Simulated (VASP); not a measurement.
# Nb(111): what the settings do to the work function

Aim: find which settings matter for a slab model of Nb(111), and what they cost.

Main program and level: VASP 6.6.1; PBE; plane waves and PAW (Nb_pv), in the first sound run; inputs show where later runs differ.

## (1) Set-up

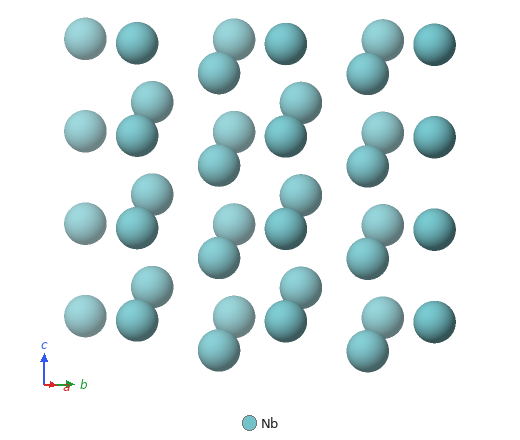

Start, viewed from the side, with the c axis up; niobium teal. 1×2×1 cells are drawn. Some periodic images of atoms are drawn too.

The cell holds 11 atoms: 11 Nb. Cell: a = 4.667 Å, b = 4.667 Å, c = 27.526 Å, α = 90.0°, β = 90.0°, γ = 60.0°. Vacuum lies along c.

Structure file:

```xyz
11
Lattice="4.6669 0.0000 0.0000 2.3335 4.0417 0.0000 0.0000 0.0000 27.5263" Properties=species:S:1:pos:R:3
Nb    4.6669    2.6944    9.0000
Nb    0.0000    0.0000    9.9526
Nb    2.3335    1.3472   10.9053
Nb    4.6669    2.6944   11.8579
Nb    0.0000    0.0000   12.8105
Nb    2.3335    1.3472   13.7631
Nb    4.6669    2.6944   14.7158
Nb    0.0000    0.0000   15.6684
Nb    2.3335    1.3472   16.6210
Nb    4.6669    2.6944   17.5737
Nb    0.0000    0.0000   18.5263
```

## (2) The base run

The base run sets the number that all others are held against.

INCAR

```
SYSTEM = Nb
PREC = Normal
ENCUT = 350
EDIFF = 1E-06
NELM = 120
ISMEAR = 1
SIGMA = 0.1
LREAL = .FALSE.
ALGO = Normal
GGA = PE
NBANDS = 75
LORBIT = 11
LWAVE = .FALSE.
LCHARG = .FALSE.
KPAR = 4
IDIPOL = 3
LDIPOL = .TRUE.
DIPOL = 0.5 0.5 0.5
LVHAR = .TRUE.
LVACPOTAV = .TRUE.
NEDOS = 1500
```

POSCAR

```
Nb
1.0
    4.6669047558      0.0000000000      0.0000000000
    2.3334523779      4.0416580756      0.0000000000
    0.0000000000      0.0000000000     27.5262794416
Nb
11
Direct
    0.6666666667      0.6666666667      0.3269602788
    0.0000000000      0.0000000000      0.3615682230
    0.3333333333      0.3333333333      0.3961761673
    0.6666666667      0.6666666667      0.4307841115
    0.0000000000      0.0000000000      0.4653920558
    0.3333333333      0.3333333333      0.5000000000
    0.6666666667      0.6666666667      0.5346079442
    0.0000000000      0.0000000000      0.5692158885
    0.3333333333      0.3333333333      0.6038238327
    0.6666666667      0.6666666667      0.6384317770
    0.0000000000      0.0000000000      0.6730397212
```

KPOINTS

```
Automatic mesh
0
Gamma
6 6 1
0 0 0
```

Potentials, in the order of the species: Nb_pv (PBE family, release 64).

Run with:

```sh
$ mpirun -np 4 vasp_std
```

Planned after this: another mesh, mesh points along a 3, k-mesh 3×3×1; another mesh, mesh points along a 3, k-mesh 3×3×1 (run 2); another mesh, mesh points along a 9, k-mesh 9×9×1; comparing the runs; another vacuum, vacuum width 5; another vacuum, vacuum width 8; another vacuum, vacuum width 24; the series together; A lower cutoff, ENCUT 210; A lower cutoff, ENCUT 280; another smearing width, SIGMA 0.02; another smearing width, SIGMA 0.4; all levels side by side; another level, functional LDA, disp none; another level, functional PBEsol, disp none; another level, functional RPBE, disp none; another level, functional optB88-vdW, disp nonlocal; another level, functional r2SCAN, disp none; side by side; all runs together.

Before running: what should come out for the highest filled level below the vacuum?

The base run puts the highest filled level 3.37 eV below the vacuum at the upper face. Among the meshes tried the largest shift is -0.16 eV (mesh 3 x 3, at 0.36 times the cost). The vacuum widths shift it by about 0.01 eV or less. Among the lower cutoffs the largest shift is -0.01 eV (cutoff 210 eV, at 0.47 times the cost). Among the smearing widths the largest shift is 0.04 eV (smearing 0.4 eV, at 0.93 times the cost). With vacuum 5 A and vacuum 8 A no flat vacuum forms, so no level is given there, and the line on vacuum widths holds for the others alone. The functionals span 0.44 eV, from RPBE to optB88-vdW. The program warns that it found no field-free region at its default tolerance, also in runs whose level could not be checked against a flat part of the potential; that adds doubt to those levels. The thickness of the slab was not varied, and the small cell can't reconstruct.

| Property | Result |
| --- | --- |
| highest filled level below the vacuum | 3.37 eV |

Costs come from a shared host, and the base run also writes a finer density of states, so small ratios mean little. All runs hold the atoms as cut and share one family of PAW data sets, so relaxation and each functional's own lattice are left out. LASPH is on in the runs with optB88-vdW and r2SCAN and off in those with LDA, PBE, PBEsol and RPBE, so these rows differ in more than the functional.

Measured cost of this study's runs, whether or not they are used above (VASP, SCF, Nb, 11 atoms), all on 4 MPI ranks of Intel Xeon 6975P-C (Granite Rapids), shared host:

| level | k-mesh | cutoff | runs | wall time |
| --- | --- | --- | --- | --- |
| PBE | 6×6×1 | 350 eV | 6 | 19 to 71 s each |
| PBE | 3×3×1 | 350 eV | 2 | 21 to 23 s each |
| PBE | 9×9×1 | 350 eV | 1 | 77 s |
| PBE | 6×6×1 | 210 eV | 1 | 27 s |
| PBE | 6×6×1 | 280 eV | 1 | 41 s |
| LDA | 6×6×1 | 350 eV | 1 | 46 s |
| PBEsol | 6×6×1 | 350 eV | 1 | 51 s |
| RPBE | 6×6×1 | 350 eV | 1 | 58 s |
| optB88-vdW | 6×6×1 | 350 eV | 1 | 7.8 min |
| r2SCAN | 6×6×1 | 350 eV | 1 | 2.1 min |

[Lines on the potential files, build, host, timing and source positions are cut from VASP's logs without a mark.]

[Logs are printed without paths, hosts, clocks, repeated set-up lines and the standing remarks that a program may print on its own settings, such as how far it seeks lower states.]

[Hosts, paths, dates, database ids (printed as entryN), source tags and the programs' standing remarks are cut or masked in the printed files.]

[Runs that stopped without an error message from VASP are left out.]

[In band tables of VASP the shares of atoms and orbitals are scaled to a sum of 1 inside the atoms' spheres.]
